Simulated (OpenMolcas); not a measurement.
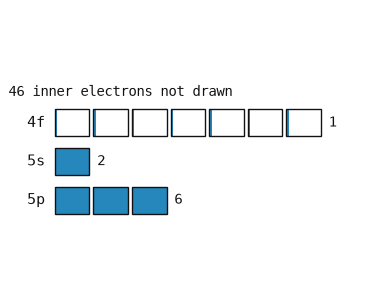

*The outer shells of the leading configuration of the lowest level: a box for each of the 2l + 1 orbitals, shaded by the share of the shell that is filled, with the electron count at the right.*

# Run report: Ce³⁺ complex, multiconfigurational calculation

System: Ce³⁺ with 6 ligands (Cl; octahedron, 2.619 Å), embedded in Cs2NaYCl6 by model potentials and point charges, whose field is part of the energies.
Method: state-averaged SS-CASPT2, IPEA shift 0.25, imaginary shift 0.1 hartree, closed shells 5s 5p of the metal and the valence shells of the ligands correlated, active space 1 electron in the shell 4f, basis ANO-RCC-VDZP on the metal and ANO-RCC-VDZP on the ligands, DKH2 scalar Hamiltonian, spin-orbit coupling by RASSI with atomic mean-field integrals (OpenMolcas).

Input:
```
&GATEWAY
Basis set
Ce.ANO-RCC-VDZP.
Ce1 0.0 0.0 0.0 Angstrom
End of basis
Basis set
Cl.ANO-RCC-VDZP.
L1 2.619000 0.000000 0.000000 Angstrom
L2 0.000000 2.619000 0.000000 Angstrom
L3 0.000000 0.000000 2.619000 Angstrom
End of basis
Basis set
Cs.EMB-AIMP.Al-Abdalla.0s.0s.ECP.Cs2NaYCl6.
PseudoCharge
* 4 symmetry-unique lattice sites within 7.6 angstrom
End of basis
Basis set
Na.EMB-AIMP.Al-Abdalla.0s.0s.ECP.Cs2NaYCl6.
PseudoCharge
* 3 symmetry-unique lattice sites within 7.6 angstrom
End of basis
Basis set
Cl.EMB-AIMP.Al-Abdalla.0s.0s.ECP.Cs2NaYCl6.
PseudoCharge
* 12 symmetry-unique lattice sites within 7.6 angstrom
End of basis
Basis set
Y.EMB-AIMP.Al-Abdalla.0s.0s.ECP.Cs2NaYCl6.
PseudoCharge
* 6 symmetry-unique lattice sites within 7.6 angstrom
End of basis
Symmetry
XYZ
AngMom=0.0 0.0 0.0
AMFI
RICD
XField
1564 Angstrom 0
* Evjen-weighted lattice charges
&SEWARD
&RASSCF
FileOrb=start.orb
Symmetry=2
Spin=2
nActEl=1 0 0
Inactive=42 39
Ras2=0 7
CIRoot=7 7 1
SDav=7
CIMx=300
Iter=150 100
PrWF=0.3
OrbListing=Nothing
MaxOrb=0
LevShft=1.0
>>> COPY $Project.JobIph JOB001
&RASSI
NrOfJobIphs=1 7
1 2 3 4 5 6 7
IphNames
JOB001
EJob
SpinOrbit
DIPRint=1.0
SOCoupling=1000.0
Subsets=2
Property=9
'ANGMOM' 1 'ANGMOM' 2 'ANGMOM' 3 'MLTPL  1' 1 'MLTPL  1' 2 'MLTPL  1' 3
'AMFI' 1 'AMFI' 2 'AMFI' 3
SOProperty=3
'ANGMOM' 1 'ANGMOM' 2 'ANGMOM' 3
>>> COPY JOB001 $Project.JobIph
&CASPT2
Multistate=7 1 2 3 4 5 6 7
NoMult
Frozen=29 24
IPEA=0.25
Imaginary=0.1
MaxIter=60
WThr=0.0 0.3 0.05
PrWF=0.5
NoMix
```

The file start.orb holds starting orbitals from an earlier step. A driver script formed the levels outside the program, from RASSI's spin-orbit matrix and the CASPT2 energies (for multi-state variants, the effective Hamiltonian), averaged over the components of each term or state. The log and the time are those of the CASPT2 step.

Command:
```bash
OMP_NUM_THREADS=1 MOLCAS_MEM=2457 MOLCAS_PROJECT=a pymolcas a.inp > a.log  # once for each step of the input, in one work folder
```

Log (extracts):
```
--- CASPT2 ---
Orbital specifications:
      -----------------------

      Symmetry species                           1   2
                                                ag  au
      Frozen orbitals                           29  24
      Inactive orbitals                         13  15
      Active orbitals                            0   7
      Secondary orbitals                        48  40
      Deleted orbitals                           0   0
      Number of basis functions                 90  86
Type of calculation                        SS-CASPT2
      Fock operator                              state-specific
      IPEA shift                                 0.25
      Real shift                                 0.00
      Imaginary shift                            0.10
      The input orbitals will be transformed to quasi-canonical
Reference energy:      -11620.0783618925
      E2 (Non-variational):      -1.1697901660
      Shift correction:          -0.0020005835
      E2 (Variational):          -1.1717907495
      Total energy:          -11621.2501526420
      Residual norm:              0.0000002199
      Reference weight:           0.68028
      Contributions to the CASPT2 correlation energy
      Active & Virtual Only:          0.0000000001
      One Inactive Excited:          -0.0326822855
      Two Inactive Excited:          -1.1371078805
Reference energy:      -11620.0764715013
      E2 (Non-variational):      -1.1708464853
      Shift correction:          -0.0020098396
      E2 (Variational):          -1.1728563250
      Total energy:          -11621.2493278263
      Residual norm:              0.0000004212
      Reference weight:           0.67985
      Contributions to the CASPT2 correlation energy
      Active & Virtual Only:          0.0000000004
      One Inactive Excited:          -0.0343112624
      Two Inactive Excited:          -1.1365352233
::    CASPT2 Root  1     Total energy: -11621.25015264
::    CASPT2 Root  2     Total energy: -11621.24932783
::    CASPT2 Root  3     Total energy: -11621.24932498
::    CASPT2 Root  4     Total energy: -11621.24935388
::    CASPT2 Root  5     Total energy: -11621.24416572
::    CASPT2 Root  6     Total energy: -11621.24457247
::    CASPT2 Root  7     Total energy: -11621.24457251
```

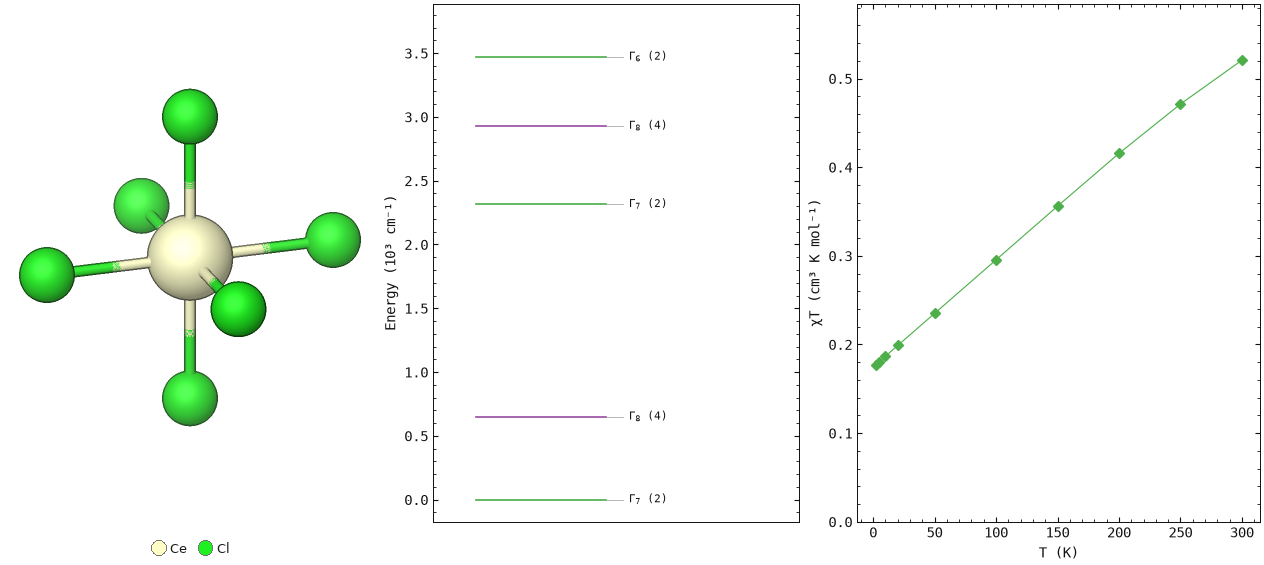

*Ce³⁺ (4f) as a dopant in Cs₂NaYCl₆, a cluster with its 6 nearest Cl⁻ at 2.619 Å (octahedron) embedded in model potentials and point charges; the geometry was set, not optimised, and its levels and susceptibility. Labels give the representation in O, Td, D4 or D3 as the site allows (double group for half-integer spin) where it could be assigned and, in brackets, the degeneracy; spin-free states, where drawn, share the zero of the spin-orbit levels. Powder susceptibility by Van Vleck's formula.*

The ground level is Γ₇, a Kramers doublet, 100 % from states of spin multiplicity 2, effective J = 2.52, with |mJ| = 3/2 the largest share (83 %). Its principal g values are 1.36, 1.36 and 1.36, isotropic. The next level lies at 649 cm⁻¹ (Γ₈). The lowest J multiplet spreads over 649 cm⁻¹. χT is 0.177 cm³ K mol⁻¹ at 2 K and 0.521 at 300 K, an effective moment of 2.04 μB.

Key numbers:

```
                                 quantity                                                                 value
                                  outcome                                                             converged
      energy of the lowest spin-free term                                                  −11621.25015 hartree
    energy of the lowest spin-orbit level                                                  −11621.25577 hartree
                CASPT2 correlation energy                                                       −1.1718 hartree
largest spread among components of a term                                                             89.3 cm⁻¹
                  lowest reference weight                                                                 0.680
                                 hardware  1 thread of Arm Neoverse V1, 24 GiB of memory available, shared host
                                wall time                                                                  34 s
                              peak memory                                                               0.6 GiB
```

Remarks:

The components of ²T1, which symmetry makes degenerate, are split by 89 cm⁻¹ in CASPT2. This is an artefact; the levels of such states rest on averages and are uncertain by about as much. To bear in mind: the geometry is set by hand, with no relaxation.
